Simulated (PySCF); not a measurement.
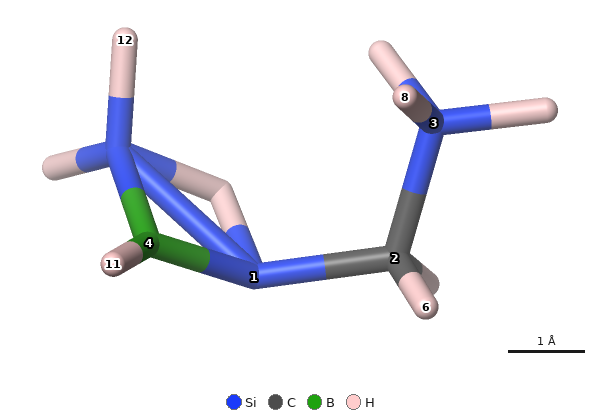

Figure 1. The input geometry (stick view, seen at a tilt; atoms are numbered from 1 in the order of the input).

Run report: CH₉BSi₃, excited-state calculation

The run: excited-state calculation of CH₉BSi₃. Method and program: TDDFT CAM-B3LYP/def2-SVPD, vertical, gas phase, core orbitals frozen in the response (PySCF 2.14.0).

The geometry comes from this level: PBE0-D3(BJ)/def2-SVP.

## The input
```
{"job": {"kind": "uv", "xc": "CAM-B3LYP", "basis": "def2-SVPD", "nstates": 6, "ntriplets": 2, "ip": true}, "charge": 0, "multiplicity": 1}
Si    -0.373255    -1.100378    -0.633310
C     -1.522292     0.394080    -0.702926
Si    -0.767144     1.939234     0.073730
B      1.413387    -1.454944    -1.038501
Si     1.499519    -1.562010     0.913354
H     -1.690848     0.585627    -1.777668
H     -2.500633     0.155906    -0.256364
H      0.424794     2.361294    -0.718433
H     -1.762564     3.057201     0.105981
H     -0.343189     1.646611     1.477138
H      2.171775    -1.582628    -1.956076
H      2.304235    -0.545956     1.667673
H     -0.143252    -1.182823     1.030944
H      1.283003    -2.725827     1.828861
```

The first line tells a small driver script what to run in PySCF; the rest is the geometry in Å.

Run on 1 CPU thread, shared host.

Launched with:
```bash
OMP_NUM_THREADS=1 python <driver script> task.json out
```

## Log
```
coarse grid: 12624 points
cycle   1  E = -936.2237731285  dE =  2.393e-01  |g| = 3.444e-01  |ddm| = 4.293e+00
cycle   2  E = -936.2350995043  dE = -1.133e-02  |g| = 2.986e-01  |ddm| = 1.284e+00
cycle   3  E = -936.2675613167  dE = -3.246e-02  |g| = 4.749e-02  |ddm| = 6.940e-01
cycle   4  E = -936.2684240921  dE = -8.628e-04  |g| = 2.894e-02  |ddm| = 1.602e-01
cycle   5  E = -936.2687108845  dE = -2.868e-04  |g| = 5.803e-03  |ddm| = 5.543e-02
cycle   6  E = -936.2687310499  dE = -2.017e-05  |g| = 2.188e-03  |ddm| = 2.061e-02
cycle   7  E = -936.2687361430  dE = -5.093e-06  |g| = 9.381e-04  |ddm| = 1.318e-02
final grid: 106544 points
cycle   8  E = -936.3932360931  dE = -1.265e-05  |g| = 1.853e-03  |ddm| = 5.708e-02
cycle   9  E = -936.3932356765  dE =  4.166e-07  |g| = 2.336e-03  |ddm| = 9.542e-03
cycle  10  E = -936.3932374718  dE = -1.795e-06  |g| = 1.367e-04  |ddm| = 3.442e-03
cycle  11  E = -936.3932374991  dE = -2.728e-08  |g| = 1.042e-04  |ddm| = 9.676e-04
cycle  12  E = -936.3932375064  dE = -7.331e-09  |g| = 3.303e-05  |ddm| = 3.469e-04
cycle  13  E = -936.3932375085  dE = -2.083e-09  |g| = 1.590e-05  |ddm| = 2.545e-04
cycle  14  E = -936.3932375088  dE = -2.624e-10  |g| = 4.117e-06  |ddm| = 1.052e-04
```

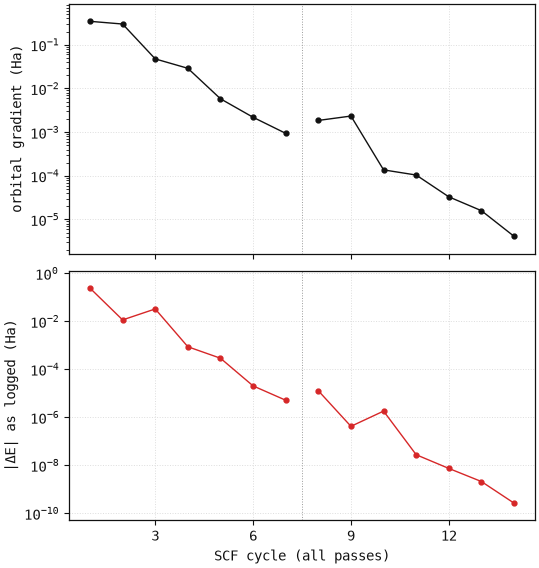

Figure 2. Convergence of the self-consistent field: orbital gradient and size of the energy change against the SCF cycle. The dotted line marks the change from a coarse to the final integration grid. The first 7 cycles use a coarse grid, the final grid takes over at cycle 8, and the field converges after 14 cycles in all.

```
converged SCF energy = -936.3932375088

Static polarisability (au): isotropic 121.802, principal 103.325 112.533 149.548

Singlet excitations
state   eV       nm        f      main configurations
  1   2.9960    413.8   0.03752   H->L 0.90
  2   4.0455    306.5   0.02463   H->L+1 0.85
  3   4.3454    285.3   0.02998   H-1->L 0.62, H->L+2 0.27
  4   4.8264    256.9   0.14066   H->L+2 0.51, H-1->L 0.18, H->L+3 0.08
  5   5.4304    228.3   0.02612   H->L+3 0.77
  6   5.6912    217.9   0.10183   H->L+4 0.66, H->L+5 0.16

Triplet excitations (Tamm-Dancoff, eV): 1.6969 3.4732
Vertical ionisation energy (delta-SCF) = 7.5253 eV
Vertical electron affinity (delta-SCF) = 0.3798 eV
```

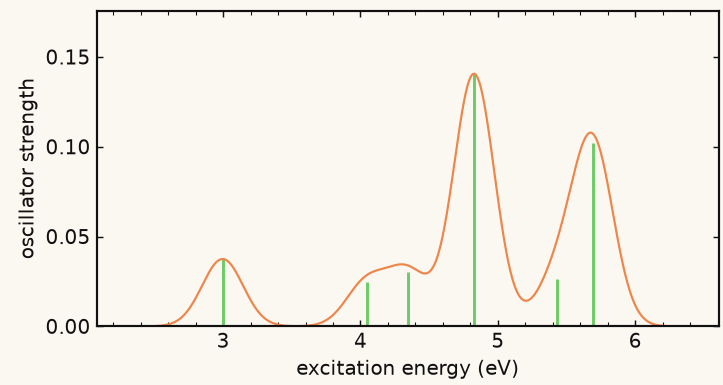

Figure 3. Computed excitations as sticks (degenerate states added up, dark ones marked on the axis), with a Gaussian envelope of 0.35 eV full width at half maximum, scaled to the tallest. Of the 6 states the lowest lies at 3.00 eV (f = 0.038); the strongest line is at 4.83 eV, or 257 nm (f = 0.141).

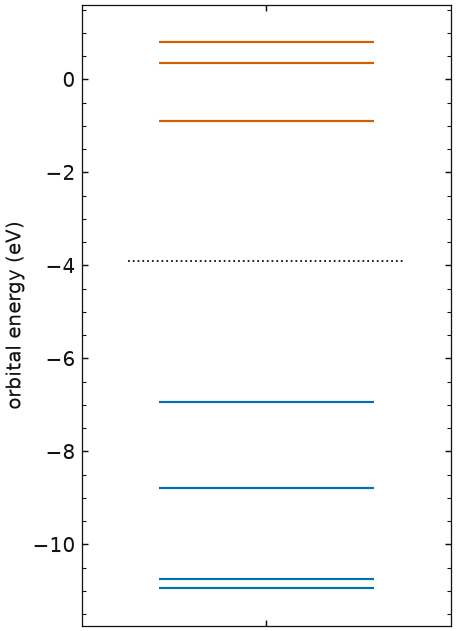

Figure 4. Orbital energies near the frontier; the dotted line parts filled from empty levels, and levels within 0.02 eV of each other stand side by side. Highest filled −6.93 eV, lowest empty −0.90 eV, 6.03 eV apart.

## Results in brief

| quantity | value |
| --- | --- |
| outcome | converged |
| total energy | −936.393238 hartree |
| HOMO | −6.93 eV |
| LUMO | −0.90 eV |
| dipole moment | 1.56 D |
| mean polarisability | 121.80 a.u. |
| vertical ionisation energy | 7.53 eV |
| vertical electron affinity | 0.38 eV |
| lowest singlet excitation | 3.00 eV |
| wall time | 75 s |
| peak memory | 0.99 GiB |

Hardware used: one thread of Arm Neoverse V2. The machine was shared with other jobs.
